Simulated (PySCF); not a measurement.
# Geometry relaxation, with input and output: C6H5Cl3Si

System: C6H5Cl3Si, SMILES Cl[Si](Cl)(Cl)c1ccccc1.
Method: PBE0-D3(BJ)/def2-SVP geometry optimisation, gas phase (PySCF 2.14.0).

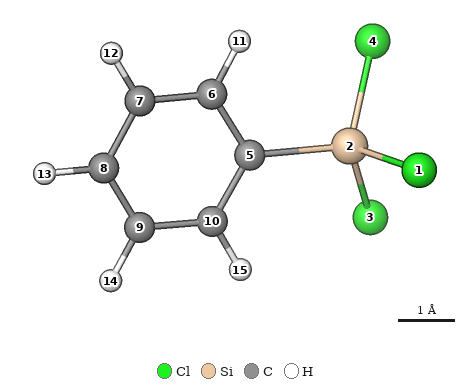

The structure as given in the input (ball-and-stick view, seen at a tilt; atoms are numbered from 1 in the order of the input).

Key numbers

```json
{"quantity": "outcome", "value": "converged"}
{"quantity": "total energy", "value": "−1900.395372 hartree"}
{"quantity": "dipole moment", "value": "2.75 D"}
{"quantity": "point group", "value": "C1"}
{"quantity": "hardware", "value": "1 CPU thread, shared host"}
{"quantity": "wall time", "value": "2.4 min"}
{"quantity": "peak memory", "value": "0.86 GiB"}
```

Input file
```
{"job": {"xc": "PBE0", "basis": "def2-SVP", "d3": "d3bj", "grid": 1, "shake": 0.01, "kind": "geom"}, "charge": 0, "multiplicity": 1}
Cl     3.130350    -1.850060     0.605890
Si     2.436280    -0.041550    -0.080450
Cl     3.073320     0.219670    -1.984680
Cl     3.241370     1.431580     1.082180
C      0.549340     0.002920    -0.036750
C     -0.126050     0.453670     1.110910
C     -1.494250     0.456250     1.162510
C     -2.225460     0.033300     0.067150
C     -1.589770    -0.408550    -1.046580
C     -0.208920    -0.425470    -1.104230
H      0.434070     0.787270     1.976930
H     -2.001300     0.803120     2.060210
H     -3.348320     0.048050     0.099200
H     -2.174160    -0.750220    -1.911320
H      0.288160    -0.777350    -2.008200
```

The first line tells a small driver script what to run in PySCF; the rest is the geometry in Å.

Run as:
```bash
OMP_NUM_THREADS=1 python <driver script> task.json out
```

Log
```
step   0  E = -1900.39110043  max force = 0.043389
step   1  E = -1900.39472210  max force = 0.007459
step   2  E = -1900.39520840  max force = 0.004016
step   3  E = -1900.39509936  max force = 0.006237
step   4  E = -1900.39535193  max force = 0.001248
step   5  E = -1900.39536601  max force = 0.001073
step   6  E = -1900.39537160  max force = 0.000274
optimisation converged
```

Trajectory as extended XYZ (Å, eV, eV/Å), 7 frames, from step=0 to step=6
```
15
Properties=species:S:1:pos:R:3:forces:R:3 step=0 energy=-51712.27582
Cl    3.1303   -1.8501    0.6059    0.0099   0.0507  -0.0274
Si    2.4363   -0.0415   -0.0804   -0.9523  -0.2274   0.3264
Cl    3.0733    0.2197   -1.9847    0.2102   0.0148  -0.5410
Cl    3.2414    1.4316    1.0822    0.0194   0.1166   0.1603
C     0.5493    0.0029   -0.0367    0.9636   0.3513   0.8527
C    -0.1260    0.4537    1.1109    0.9364  -0.1243  -0.0004
C    -1.4943    0.4562    1.1625   -0.5564   0.2632   0.4739
C    -2.2255    0.0333    0.0672   -2.2311   0.2981   0.9006
C    -1.5898   -0.4086   -1.0466   -0.0805  -0.6299  -1.6464
C    -0.2089   -0.4255   -1.1042    0.4084  -0.3338  -0.8624
H     0.4341    0.7873    1.9769    0.2303   0.1553   0.2362
H    -2.0013    0.8031    2.0602   -0.0860   0.0562   0.1401
H    -3.3483    0.0481    0.0992    0.9774  -0.0043   0.0174
H    -2.1742   -0.7502   -1.9113    0.1382   0.0509   0.1212
H     0.2882   -0.7773   -2.0082    0.0126  -0.0374  -0.1511
15
Properties=species:S:1:pos:R:3:forces:R:3 step=1 energy=-51712.37437
Cl    2.7051   -2.3541    0.5014    0.0087  -0.1019   0.0563
Si    2.3713   -0.4103   -0.0415    0.0834   0.3835  -0.1625
Cl    3.1585   -0.1720   -1.9365   -0.0705  -0.0152   0.2066
Cl    3.3762    0.8109    1.2768    0.0011  -0.0897  -0.0817
C     0.5678    0.0066   -0.0353   -0.0415  -0.2348  -0.1265
C    -0.0580    0.5388    1.0989   -0.0823  -0.0432   0.0362
C    -1.4470    0.6615    1.1411    0.0469   0.0368   0.0306
C    -2.2200    0.2728    0.0499    0.1614   0.0705  -0.2367
C    -1.6002   -0.2252   -1.1025   -0.1492   0.1045   0.2273
C    -0.2175   -0.3603   -1.1434    0.0538   0.0202   0.1090
H     0.5354    0.8568    1.9599    0.0318  -0.0419  -0.0050
H    -1.9271    1.0649    2.0350   -0.0085   0.0294   0.0128
H    -3.3048    0.3939    0.0781   -0.0341  -0.0656   0.0218
H    -2.2047   -0.5062   -1.9657   -0.0180  -0.0263  -0.0625
H     0.2600   -0.7524   -2.0440    0.0173  -0.0263  -0.0257
15
Properties=species:S:1:pos:R:3:forces:R:3 step=2 energy=-51712.38761
Cl    2.7491   -2.3368    0.5081    0.0163  -0.0552   0.0355
Si    2.3712   -0.3996   -0.0441    0.0506   0.1508  -0.1048
Cl    3.1508   -0.1478   -1.9328   -0.0366  -0.0017   0.0830
Cl    3.3621    0.8370    1.2649   -0.0030  -0.0347  -0.0352
C     0.5578   -0.0327   -0.0371    0.0002  -0.2065  -0.0222
C    -0.0587    0.4974    1.1036   -0.0257   0.1087   0.0640
C    -1.4412    0.6721    1.1458    0.0974  -0.0618  -0.0856
C    -2.2117    0.3094    0.0430   -0.1035   0.0095  -0.0498
C    -1.6101   -0.2186   -1.1012   -0.0382   0.0269   0.0591
C    -0.2305   -0.3927   -1.1428    0.0370   0.0974   0.0489
H     0.5477    0.7913    1.9642    0.0122  -0.0175   0.0073
H    -1.9137    1.0898    2.0381    0.0038  -0.0026  -0.0164
H    -3.2959    0.4437    0.0709   -0.0088  -0.0005  -0.0025
H    -2.2219   -0.4918   -1.9643    0.0039  -0.0022   0.0088
H     0.2399   -0.7951   -2.0441   -0.0058  -0.0106   0.0100
15
Properties=species:S:1:pos:R:3:forces:R:3 step=3 energy=-51712.38464
Cl    2.8102   -2.3246    0.5053    0.0053   0.0215   0.0011
Si    2.3777   -0.3952   -0.0536    0.0037  -0.0869   0.0042
Cl    3.1181   -0.1293   -1.9476    0.0034   0.0078  -0.0543
Cl    3.3746    0.8575    1.2291   -0.0133   0.0222   0.0169
C     0.5554   -0.0751   -0.0182    0.0010  -0.0695   0.0496
C    -0.0553    0.4638    1.1224   -0.1013   0.0455  -0.1941
C    -1.4333    0.6708    1.1322   -0.1476   0.1315   0.3207
C    -2.2257    0.3421    0.0328    0.2205  -0.1080   0.0587
C    -1.6206   -0.2087   -1.0943   -0.0412  -0.0530  -0.1487
C    -0.2432   -0.4144   -1.1201    0.0543   0.0403  -0.1235
H     0.5493    0.7399    1.9904   -0.0486   0.0082   0.0028
H    -1.9006    1.1027    2.0202   -0.0070   0.0039   0.0303
H    -3.3080    0.4971    0.0593    0.0616   0.0417   0.0122
H    -2.2260   -0.4752   -1.9652    0.0347  -0.0011   0.0152
H     0.2221   -0.8259   -2.0205   -0.0255  -0.0039   0.0089
15
Properties=species:S:1:pos:R:3:forces:R:3 step=4 energy=-51712.39151
Cl    2.8114   -2.3266    0.5070    0.0017   0.0248  -0.0063
Si    2.3767   -0.3996   -0.0576   -0.0116  -0.0399   0.0299
Cl    3.1124   -0.1373   -1.9550    0.0000  -0.0007  -0.0332
Cl    3.3723    0.8586    1.2214   -0.0028   0.0150   0.0104
C     0.5546   -0.0754   -0.0198   -0.0642   0.0060   0.0245
C    -0.0610    0.4706    1.1164    0.0552   0.0176   0.0327
C    -1.4390    0.6724    1.1477    0.0222  -0.0073  -0.0263
C    -2.2164    0.3327    0.0412   -0.0337  -0.0201   0.0263
C    -1.6172   -0.2092   -1.0947    0.0185  -0.0066  -0.0156
C    -0.2395   -0.4100   -1.1264    0.0148   0.0041  -0.0574
H     0.5452    0.7496    1.9821   -0.0009   0.0043   0.0080
H    -1.9070    1.1018    2.0368    0.0069  -0.0050  -0.0019
H    -3.2977    0.4894    0.0646    0.0010   0.0114   0.0005
H    -2.2250   -0.4721   -1.9639    0.0035   0.0032   0.0094
H     0.2251   -0.8192   -2.0276   -0.0105  -0.0068  -0.0009
15
Properties=species:S:1:pos:R:3:forces:R:3 step=5 energy=-51712.39190
Cl    2.8121   -2.3214    0.5129    0.0071   0.0098  -0.0006
Si    2.3727   -0.3989   -0.0596    0.0027  -0.0180  -0.0165
Cl    3.1098   -0.1417   -1.9586    0.0031  -0.0035  -0.0122
Cl    3.3591    0.8687    1.2184    0.0077   0.0081   0.0026
C     0.5509   -0.0763   -0.0268    0.0552  -0.0020   0.0127
C    -0.0530    0.4707    1.1151   -0.0281  -0.0254  -0.0411
C    -1.4311    0.6686    1.1513   -0.0052   0.0040   0.0019
C    -2.2134    0.3279    0.0485   -0.0194   0.0083   0.0027
C    -1.6205   -0.2091   -1.0938    0.0031  -0.0038  -0.0032
C    -0.2433   -0.4097   -1.1347   -0.0094   0.0278   0.0498
H     0.5575    0.7497    1.9779   -0.0003  -0.0028  -0.0095
H    -1.8958    1.0960    2.0428   -0.0053   0.0002   0.0003
H    -3.2941    0.4875    0.0771   -0.0041  -0.0026   0.0027
H    -2.2333   -0.4682   -1.9601   -0.0096  -0.0004   0.0006
H     0.2172   -0.8182   -2.0382    0.0027   0.0004   0.0098
15
Properties=species:S:1:pos:R:3:forces:R:3 step=6 energy=-51712.39205
Cl    2.8234   -2.3175    0.5095    0.0041   0.0088  -0.0016
Si    2.3749   -0.3982   -0.0660   -0.0021  -0.0101  -0.0002
Cl    3.1003   -0.1448   -1.9701   -0.0005  -0.0033  -0.0071
Cl    3.3657    0.8750    1.2033    0.0028   0.0053  -0.0019
C     0.5522   -0.0789   -0.0238    0.0141   0.0035  -0.0020
C    -0.0536    0.4671    1.1171   -0.0039  -0.0109  -0.0031
C    -1.4316    0.6670    1.1543   -0.0059  -0.0005   0.0001
C    -2.2156    0.3286    0.0520    0.0045   0.0057   0.0011
C    -1.6218   -0.2080   -1.0901   -0.0015  -0.0038  -0.0018
C    -0.2446   -0.4097   -1.1303   -0.0097   0.0101   0.0119
H     0.5566    0.7451    1.9803    0.0017   0.0012  -0.0017
H    -1.8953    1.0942    2.0465    0.0005  -0.0001   0.0017
H    -3.2961    0.4898    0.0807    0.0000  -0.0036   0.0022
H    -2.2344   -0.4658   -1.9571   -0.0042  -0.0021   0.0009
H     0.2149   -0.8182   -2.0342    0.0001   0.0002   0.0016
```

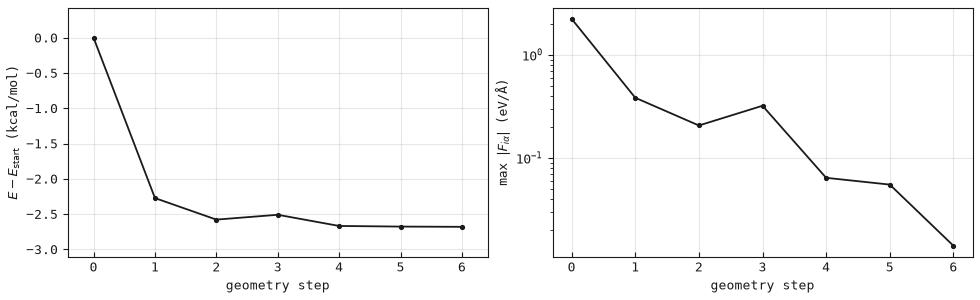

Progress of the relaxation, step by step (steps are counted from 0).

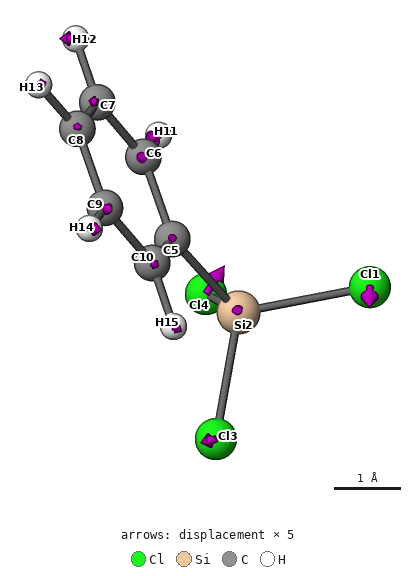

The starting structure with the displacements as pink arrows, magnified 5 times (ball-and-stick view, seen at a tilt). The two geometries are laid on each other by the best rigid fit. After 6 geometry steps the energy has fallen by 2.68 kcal/mol. The largest force component goes from 2.2 to 0.014 eV/Å. The atom that moves furthest after the best rigid fit is Cl4 (0.11 Å). By element the largest moves are Cl 0.11 Å, H 0.07 Å, C 0.04 Å, Si 0.03 Å. Distances before and after: C8–C9 1.356 → 1.395 Å, Si2–C5 1.888 → 1.851 Å, C8–H13 1.123 → 1.093 Å, Si2–Cl3 2.025 → 2.053 Å. (Atoms are counted from 1 in the order of the input.)

Hardware: one thread of AMD EPYC 7R43. The machine was shared with other jobs.
